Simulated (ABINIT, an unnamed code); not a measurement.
# Quasiparticle gap of Selenium (P3_121, 3 atoms a cell) in ABINIT, part 2 of 3

How does a plane-wave GW calculation on Selenium (P3_121, 3 atoms a cell) run from the first input to the gap?

ABINIT 10.8.3; PBE and many-body steps on it, plane waves. Known limits of the many-body steps: not at the basis limit; no spin-orbit coupling; coarse k mesh.

So far. Step 2 (Ground state): The gap is indirect, with the least direct gap 0.23 eV higher.

### 3. Bands along the symmetry lines

Level of this step: DFT, PBE, plane waves, norm-conserving pseudopotentials (ABINIT).

The cheap functional maps the bands first; the places of the edges decide which points the dearer methods must see.

File run.abi:

```
acell 3*1.0 Angstrom
rprim 
  4.366199999998 0.000000000000 0.000000000000
  -2.183099999999 3.781240118002 0.000000000000
  0.000000000000 0.000000000000 4.953600000000
ntypat 1
znucl 34
natom 3
typat 1 1 1
xred 
  0.225400000000 -0.000000000000 0.333333333333
  -0.000000000000 0.225400000000 0.666666666667
  0.774600000000 0.774600000000 0.000000000000
pp_dirpath "pseudos"
pseudos "Se.upf"
ecut 48
iscf -2
irdden 1
kptopt 0
nkpt 75
kpt 
  0.00000000 0.00000000 0.00000000
  0.06250000 0.00000000 0.00000000
  0.12500000 0.00000000 0.00000000
  0.18750000 0.00000000 0.00000000
  0.25000000 0.00000000 0.00000000
  0.31250000 0.00000000 0.00000000
  0.37500000 0.00000000 0.00000000
  0.43750000 0.00000000 0.00000000
  0.50000000 0.00000000 0.00000000
  0.47916667 0.04166667 0.00000000
  0.45833333 0.08333333 0.00000000
  0.43750000 0.12500000 0.00000000
  0.41666666 0.16666666 0.00000000
  0.39583333 0.20833333 0.00000000
  0.37500000 0.25000000 0.00000000
  0.35416666 0.29166666 0.00000000
  0.33333333 0.33333333 0.00000000
  0.29166666 0.29166666 0.00000000
  0.25000000 0.25000000 0.00000000
  0.20833333 0.20833333 0.00000000
  0.16666666 0.16666666 0.00000000
  0.12500000 0.12500000 0.00000000
  0.08333333 0.08333333 0.00000000
  0.04166667 0.04166667 0.00000000
  0.00000000 0.00000000 0.00000000
  0.00000000 0.00000000 0.06250000
  0.00000000 0.00000000 0.12500000
  0.00000000 0.00000000 0.18750000
  0.00000000 0.00000000 0.25000000
  0.00000000 0.00000000 0.31250000
  0.00000000 0.00000000 0.37500000
  0.00000000 0.00000000 0.43750000
  0.00000000 0.00000000 0.50000000
  0.06250000 0.00000000 0.50000000
  0.12500000 0.00000000 0.50000000
  0.18750000 0.00000000 0.50000000
  0.25000000 0.00000000 0.50000000
  0.31250000 0.00000000 0.50000000
  0.37500000 0.00000000 0.50000000
  0.43750000 0.00000000 0.50000000
  0.50000000 0.00000000 0.50000000
  0.47916667 0.04166667 0.50000000
  0.45833333 0.08333333 0.50000000
  0.43750000 0.12500000 0.50000000
  0.41666666 0.16666666 0.50000000
  0.39583333 0.20833333 0.50000000
  0.37500000 0.25000000 0.50000000
  0.35416666 0.29166666 0.50000000
  0.33333333 0.33333333 0.50000000
  0.29166666 0.29166666 0.50000000
  0.25000000 0.25000000 0.50000000
  0.20833333 0.20833333 0.50000000
  0.16666666 0.16666666 0.50000000
  0.12500000 0.12500000 0.50000000
  0.08333333 0.08333333 0.50000000
  0.04166667 0.04166667 0.50000000
  0.00000000 0.00000000 0.50000000
  0.50000000 0.00000000 0.50000000
  0.50000000 0.00000000 0.43750000
  0.50000000 0.00000000 0.37500000
  0.50000000 0.00000000 0.31250000
  0.50000000 0.00000000 0.25000000
  0.50000000 0.00000000 0.18750000
  0.50000000 0.00000000 0.12500000
  0.50000000 0.00000000 0.06250000
  0.50000000 -0.00000000 0.00000000
  0.33333333 0.33333333 0.50000000
  0.33333333 0.33333333 0.43750000
  0.33333333 0.33333333 0.37500000
  0.33333333 0.33333333 0.31250000
  0.33333333 0.33333333 0.25000000
  0.33333333 0.33333333 0.18750000
  0.33333333 0.33333333 0.12500000
  0.33333333 0.33333333 0.06250000
  0.33333333 0.33333333 0.00000000
istwfk *1
nband 43
nbdbuf 2
tolwfr 1e-08
nstep 40
prtwf 0
prtvol 0
indata_prefix "in"
outdata_prefix "out"
tmpdata_prefix "tmp"
```

Command:

```console
$ OMP_NUM_THREADS=1 mpirun -n 8 abinit run.abi > log
```

Numbers of over 12 decimals in the logs are rounded to 6 here.

What it wrote:

```text
.Version 10.8.3 of ABINIT. v10.8.2 released Aug 2026.

 Symmetries : space group P3_1 2 1 (#152); Bravais hP (primitive hexag.)
[... echo of the input left out ...]
== DATASET  1 ==================================================================
-   mpi_nproc: 8, omp_nthreads: 1 (-1 if OMP is not activated)

--- !DatasetInfo
iteration_state: {dtset: 1, }
dimensions: {natom: 3, nkpt: 75, mband: 43, nsppol: 1, nspinor: 1, nspden: 1, mpw: 8802, }
cutoff_energies: {ecut:  48.0, pawecutdg:  -1.0, }
electrons: {nelect:   7.20000000E+01, charge:   0.00000000E+00, occopt:   1.00000000E+00, tsmear:   1.00000000E-02, }

 Real(R)+Recip(G) space primitive vectors, cartesian coordinates (Bohr,Bohr^-1):
 R(1)=  8.2509222  0.0000000  0.0000000  G(1)=  0.1211986  0.0699740  0.0000000
 R(2)= -4.1254611  7.1455082  0.0000000  G(2)=  0.0000000  0.1399481  0.0000000
 R(3)=  0.0000000  0.0000000  9.3609473  G(3)=  0.0000000  0.0000000  0.1068268
 Unit cell volume ucvol=  5.5189368E+02 bohr^3
 Angles (23,13,12)=  9.00000000E+01  9.00000000E+01  1.20000000E+02 degrees

 getcut: wavevector=  0.0000  0.0000  0.0000  ngfft=  54  54  60
         ecut(hartree)=     48.000   => boxcut(ratio)=   2.05516

--- Pseudopotential description ------------------------------------------------
- Se Generated using ONCVPSP code by D. R. Hamann
- 34.00000  24.00000  171031                  znucl, zion, pspdat
12 -101130 2 -1 1214                          pspcod,pspxc,lmax,lloc,mmax
     nproj     2     2     2
  pspatm : epsatm=   25.39064422
         --- l  ekb(1:nproj) -->
             0    3.556845   -2.828139
             1   -7.179526   -2.430107
             2  -10.025082   -4.447563
 pspatm: atomic psp has been read  and splines computed

--------------------------------------------------------------------------------

================================================================================
 prteigrs : about to open file out_EIG
 Non-SCF case, kpt    1 (  0.00000  0.00000  0.00000), residuals and eigenvalues=
  4.98E-09  2.91E-09  6.20E-09  2.23E-09  1.99E-09  6.76E-09  5.35E-09  9.97E-09
  1.63E-09  1.35E-09  3.42E-09  9.72E-09  3.30E-09  7.78E-09  2.19E-09  1.78E-09
  2.97E-09  1.69E-09  9.52E-09  2.10E-09  3.06E-09  2.92E-09  2.13E-09  3.49E-09
[...]
-7.5047E+00 -7.5047E+00 -7.5047E+00 -5.2845E+00 -5.2845E+00 -5.2844E+00
 -5.2822E+00 -5.2822E+00 -5.2822E+00 -5.2740E+00 -5.2740E+00 -5.2739E+00
 -1.6183E+00 -1.6183E+00 -1.6170E+00 -1.6168E+00 -1.6168E+00 -1.6150E+00
[...]
4.6742E-01
 Non-SCF case, kpt    2 (  0.06250  0.00000  0.00000), residuals and eigenvalues=
[...]
4.6680E-01
 Non-SCF case, kpt    3 (  0.12500  0.00000  0.00000), residuals and eigenvalues=
[...]
4.6705E-01
[...]
Non-SCF case, kpt   74 (  0.33333  0.33333  0.06250), residuals and eigenvalues=
[...]
5.1739E-01
 Non-SCF case, kpt   75 (  0.33333  0.33333  0.00000), residuals and eigenvalues=
[...]
-2.5617E-02 -2.5617E-02  5.3648E-02  5.3649E-02  5.8104E-02  9.7376E-02
  2.7014E-01  2.7014E-01  2.9426E-01  3.7432E-01  4.4101E-01  4.4101E-01
  5.1794E-01

--- !ResultsGS
iteration_state: {dtset: 1, }
comment   : Summary of ground state results
lattice_vectors:
- [  8.2509222,   0.0000000,   0.0000000, ]
- [ -4.1254611,   7.1455082,   0.0000000, ]
- [  0.0000000,   0.0000000,   9.3609473, ]
lattice_lengths: [   8.25092,    8.25092,    9.36095, ]
lattice_angles: [ 90.000,  90.000, 120.000, ] # degrees, (23, 13, 12)
lattice_volume:   5.5189368E+02
convergence: {deltae:  0.000E+00, res2:  0.000E+00, residm:  9.997E-09, diffor:  0.000E+00, }
etotal    :  -1.01478471E+03
entropy   :   0.00000000E+00
fermie    :   1.57728916E-01
cartesian_stress_tensor: null
pressure_GPa: null
xred      :
- [  2.2540E-01,   9.2519E-18,   3.3333E-01, Se]
- [  5.0184E-18,   2.2540E-01,   6.6667E-01, Se]
- [  7.7460E-01,   7.7460E-01,  -9.2519E-18, Se]
cartesian_forces: null
force_length_stats: {min: null, max: null, mean: null, }

 Integrated electronic density in atomic spheres:
 ------------------------------------------------
 Atom  Sphere_radius  Integrated_density
[...]
================================================================================

 ----iterations are completed or convergence reached----

 Mean square residual over all n,k,spin=   40.773E-10; max=  99.968E-10
 reduced coordinates (array xred) for    3 atoms
[...]
cartesian coordinates (angstrom) at end:
    1      0.984141     0.000000     1.651200
    2     -0.492071     0.852292     3.302400
    3      1.691029     2.928949    -0.000000
 length scales=  1.889726125908  1.889726125908  1.889726125908 bohr
              =  1.000000000000  1.000000000000  1.000000000000 angstroms
 prteigrs : about to open file out_EIG
 Eigenvalues (hartree) for nkpt=  75  k points:
 kpt#   1, nband= 43, wtk=  1.00000, kpt=  0.0000  0.0000  0.0000 (reduced coord)
[...]
kpt#   2, nband= 43, wtk=  1.00000, kpt=  0.0625  0.0000  0.0000 (reduced coord)
[...]
kpt#   3, nband= 43, wtk=  1.00000, kpt=  0.1250  0.0000  0.0000 (reduced coord)
[...]
kpt#  74, nband= 43, wtk=  1.00000, kpt=  0.3333  0.3333  0.0625 (reduced coord)
[...]
0.43443    0.44305    0.51739
 kpt#  75, nband= 43, wtk=  1.00000, kpt=  0.3333  0.3333  0.0000 (reduced coord)
[...]
-1.60591   -1.60486   -1.60486   -0.40446   -0.28378   -0.28378   -0.02562   -0.02562
   0.05365    0.05365    0.05810    0.09738    0.27014    0.27014    0.29426    0.37432
   0.44101    0.44101    0.51794

== END DATASET(S) ==============================================================
================================================================================

 -outvars: echo values of variables after computation  --------
            nband          43
             nkpt          75
          spgroup         152
 [... the other variables as echoed above ...]

 Calculation completed.
```

This step gave:

* gap: 1.036 eV
* k of the valence top: 0.5, 0, 0.5
* k of the conduction bottom: 0.3333, 0.3333, 0.5
* least direct gap: 1.225 eV

The gap is 1.036 eV, as in the run before at this level.

The electronic bands at the labelled points (eV, zero at the top of the highest filled band):

| point | band 33 | band 34 | band 35 | band 36 | band 37 | band 38 | band 39 | band 40 |
| --- | --- | --- | --- | --- | --- | --- | --- | --- |
| Γ | -3.77 | -2.05 | -2.05 | -0.42 | 1.88 | 1.88 | 2.16 | 6.16 |
| M | -3.46 | -2.91 | -1.79 | -1.01 | 1.93 | 2.32 | 4.10 | 5.28 |
| K | -2.83 | -2.83 | -2.71 | -1.64 | 3.06 | 3.06 | 3.72 | 5.89 |
| Γ | -3.77 | -2.05 | -2.05 | -0.42 | 1.88 | 1.88 | 2.16 | 6.16 |
| A | -3.40 | -1.56 | -1.56 | -1.13 | 1.21 | 1.21 | 1.28 | 6.28 |
| L | -4.25 | -1.93 | -1.39 | 0.00 | 1.66 | 2.71 | 2.95 | 6.27 |
| H | -4.96 | -0.99 | -0.23 | -0.23 | 1.04 | 2.71 | 2.71 | 6.66 |
| A | -3.40 | -1.56 | -1.56 | -1.13 | 1.21 | 1.21 | 1.28 | 6.28 |
| jump to L | -4.25 | -1.93 | -1.39 | 0.00 | 1.66 | 2.71 | 2.95 | 6.27 |
| M | -3.46 | -2.91 | -1.79 | -1.01 | 1.93 | 2.32 | 4.10 | 5.28 |
| jump to H | -4.96 | -0.99 | -0.23 | -0.23 | 1.04 | 2.71 | 2.71 | 6.66 |
| K | -2.83 | -2.83 | -2.71 | -1.64 | 3.06 | 3.06 | 3.72 | 5.89 |

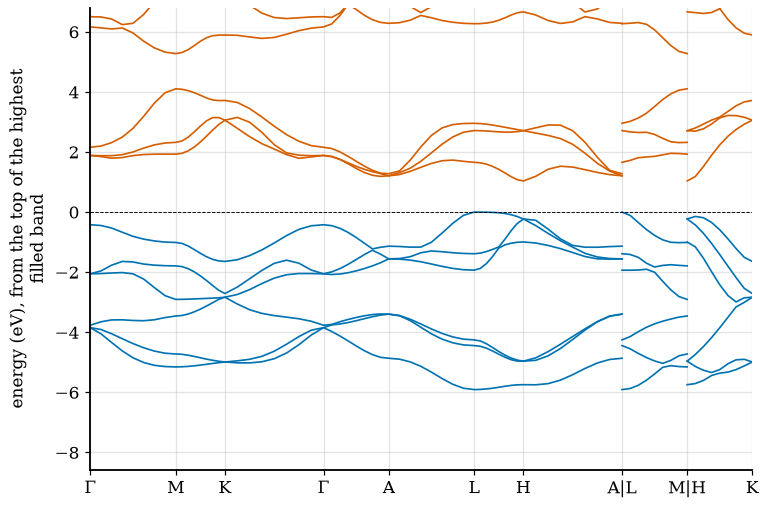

Electronic bands along the path; lines of filled and empty bands in two colours.

### 4. Empty states on the mesh, 3×3×2 mesh, 119 bands

The sums over transitions need many empty states on a uniform mesh; this step solves for them.

File run.abi:

```
acell 3*1.0 Angstrom
rprim 
  4.366199999998 0.000000000000 0.000000000000
  -2.183099999999 3.781240118002 0.000000000000
  0.000000000000 0.000000000000 4.953600000000
ntypat 1
znucl 34
natom 3
typat 1 1 1
xred 
  0.225400000000 -0.000000000000 0.333333333333
  -0.000000000000 0.225400000000 0.666666666667
  0.774600000000 0.774600000000 0.000000000000
pp_dirpath "pseudos"
pseudos "Se.upf"
ecut 48
ngkpt 3 3 2
nshiftk 1
shiftk 0 0 0
kptopt 1
chksymbreak 0
iscf -2
irdden 1
istwfk *1
nband 119
nbdbuf 10
tolwfr 1e-09
nstep 60
prtvol 0
indata_prefix "in"
outdata_prefix "out"
tmpdata_prefix "tmp"
```

What it wrote:

```text
.Version 10.8.3 of ABINIT. v10.8.2 released Aug 2026.

 Symmetries : space group P3_1 2 1 (#152); Bravais hP (primitive hexag.)
[... echo of the input left out ...]
== DATASET  1 ==================================================================
-   mpi_nproc: 8, omp_nthreads: 1 (-1 if OMP is not activated)
-    --> not optimal distribution: autoparal keyword recommended in input file <--

--- !DatasetInfo
iteration_state: {dtset: 1, }
dimensions: {natom: 3, nkpt: 6, mband: 119, nsppol: 1, nspinor: 1, nspden: 1, mpw: 8799, }
cutoff_energies: {ecut:  48.0, pawecutdg:  -1.0, }
electrons: {nelect:   7.20000000E+01, charge:   0.00000000E+00, occopt:   1.00000000E+00, tsmear:   1.00000000E-02, }

 Real(R)+Recip(G) space primitive vectors, cartesian coordinates (Bohr,Bohr^-1):
 R(1)=  8.2509222  0.0000000  0.0000000  G(1)=  0.1211986  0.0699740  0.0000000
 R(2)= -4.1254611  7.1455082  0.0000000  G(2)=  0.0000000  0.1399481  0.0000000
 R(3)=  0.0000000  0.0000000  9.3609473  G(3)=  0.0000000  0.0000000  0.1068268
 Unit cell volume ucvol=  5.5189368E+02 bohr^3
 Angles (23,13,12)=  9.00000000E+01  9.00000000E+01  1.20000000E+02 degrees

 getcut: wavevector=  0.0000  0.0000  0.0000  ngfft=  54  54  60
         ecut(hartree)=     48.000   => boxcut(ratio)=   2.05516

--- Pseudopotential description ------------------------------------------------
- Se Generated using ONCVPSP code by D. R. Hamann
- 34.00000  24.00000  171031                  znucl, zion, pspdat
12 -101130 2 -1 1214                          pspcod,pspxc,lmax,lloc,mmax
     nproj     2     2     2
  pspatm : epsatm=   25.39064422
         --- l  ekb(1:nproj) -->
             0    3.556845   -2.828139
             1   -7.179526   -2.430107
             2  -10.025082   -4.447563
 pspatm: atomic psp has been read  and splines computed

--------------------------------------------------------------------------------

================================================================================
 prteigrs : about to open file out_EIG
 Non-SCF case, kpt    1 (  0.00000  0.00000  0.00000), residuals and eigenvalues=
  3.27E-10  2.67E-10  6.35E-10  4.93E-10  3.21E-10  3.43E-10  2.32E-10  2.68E-10
  3.58E-10  2.62E-10  2.90E-10  3.01E-10  3.05E-10  4.11E-10  2.76E-10  5.63E-10
  3.61E-10  3.51E-10  3.64E-10  3.61E-10  3.97E-10  6.54E-10  3.12E-10  2.21E-10
[...]
1.53E-06  1.11E-05  5.84E-05  1.36E-04  1.30E-04  6.64E-05  1.12E-04
 -7.5047E+00 -7.5047E+00 -7.5047E+00 -5.2845E+00 -5.2845E+00 -5.2844E+00
 -5.2822E+00 -5.2822E+00 -5.2822E+00 -5.2740E+00 -5.2740E+00 -5.2739E+00
 -1.6183E+00 -1.6183E+00 -1.6170E+00 -1.6168E+00 -1.6168E+00 -1.6150E+00
[...]
1.8094E+00  1.8094E+00  1.8340E+00  1.8370E+00  1.8466E+00  1.8466E+00
  1.8490E+00  1.8881E+00  1.8881E+00  1.8897E+00  2.0529E+00  2.0529E+00
  2.1079E+00  2.1082E+00  2.1190E+00  2.1422E+00  2.1460E+00
 prteigrs : prtvol=0 or 1, do not print more k-points.

--- !ResultsGS
iteration_state: {dtset: 1, }
comment   : Summary of ground state results
lattice_vectors:
- [  8.2509222,   0.0000000,   0.0000000, ]
- [ -4.1254611,   7.1455082,   0.0000000, ]
- [  0.0000000,   0.0000000,   9.3609473, ]
lattice_lengths: [   8.25092,    8.25092,    9.36095, ]
lattice_angles: [ 90.000,  90.000, 120.000, ] # degrees, (23, 13, 12)
lattice_volume:   5.5189368E+02
convergence: {deltae:  0.000E+00, res2:  0.000E+00, residm:  9.952E-10, diffor:  0.000E+00, }
etotal    :  -1.01478471E+03
entropy   :   0.00000000E+00
fermie    :   1.57728916E-01
cartesian_stress_tensor: null
pressure_GPa: null
xred      :
- [  2.2540E-01,   9.2519E-18,   3.3333E-01, Se]
- [  5.0184E-18,   2.2540E-01,   6.6667E-01, Se]
- [  7.7460E-01,   7.7460E-01,  -9.2519E-18, Se]
cartesian_forces: null
force_length_stats: {min: null, max: null, mean: null, }

 Integrated electronic density in atomic spheres:
 ------------------------------------------------
 Atom  Sphere_radius  Integrated_density
[...]
================================================================================

 ----iterations are completed or convergence reached----

 Mean square residual over all n,k,spin=   39.885E-11; max=  99.524E-11
 reduced coordinates (array xred) for    3 atoms
[...]
0.000000000000      0.225400000000      0.666666666667
       0.774600000000      0.774600000000     -0.000000000000

 cartesian coordinates (angstrom) at end:
    1      0.984141     0.000000     1.651200
    2     -0.492071     0.852292     3.302400
    3      1.691029     2.928949    -0.000000
 length scales=  1.889726125908  1.889726125908  1.889726125908 bohr
              =  1.000000000000  1.000000000000  1.000000000000 angstroms
 prteigrs : about to open file out_EIG
 Eigenvalues (hartree) for nkpt=   6  k points:
 kpt#   1, nband=119, wtk=  0.05556, kpt=  0.0000  0.0000  0.0000 (reduced coord)
[...]
1.66082    1.66082    1.71073    1.74359    1.79828    1.79828    1.80936    1.80937
   1.83400    1.83696    1.84662    1.84663    1.84901    1.88812    1.88813    1.88973
   2.05285    2.05287    2.10787    2.10820    2.11903    2.14217    2.14598
 prteigrs : prtvol=0 or 1, do not print more k-points.

== END DATASET(S) ==============================================================
================================================================================

 -outvars: echo values of variables after computation  --------
            nband         119
             nkpt           6
          spgroup         152
 [... the other variables as echoed above ...]

 Calculation completed.
```

This step gave:

```
gap                                                           : 1.265 eV
k of the valence top                                          : 0.3333, 0.3333, 0.5
k of the conduction bottom                                    : 0.3333, 0.3333, 0.5
least direct gap                                              : 1.265 eV
k points computed                                             : 6
lowest point of the top converged band, above the valence top : 45.70 eV
```

On this mesh the gap is 1.265 eV. The earlier step found 1.036 eV, so this mesh misses an edge.

[end of part 2 of 3]

[Paths, hosts, dates, memory and timing lines, banners, echoed tables and standing remarks are left out of the program output.]

[Logs are printed without paths, hosts, clocks, repeated set-up lines and the standing remarks that a program may print on its own settings, such as how far it seeks lower states.]

[Runs of the session that timed out or met a known fault of the program may be left out.]

[Hosts, paths, dates, database ids (printed as entryN), source tags and the programs' standing remarks are cut or masked in the printed files.]

[G0W0 gaps are taken among the corrected bands and points alone; a level outside them can change the order at an edge.]

[Where the unnamed code stands beside ABINIT at settings called matched, ABINIT's density can come from a denser mesh and the files from another edition; pairs whose starting gaps differed by over 0.03 eV were left out, so agreement reads better than it is.]
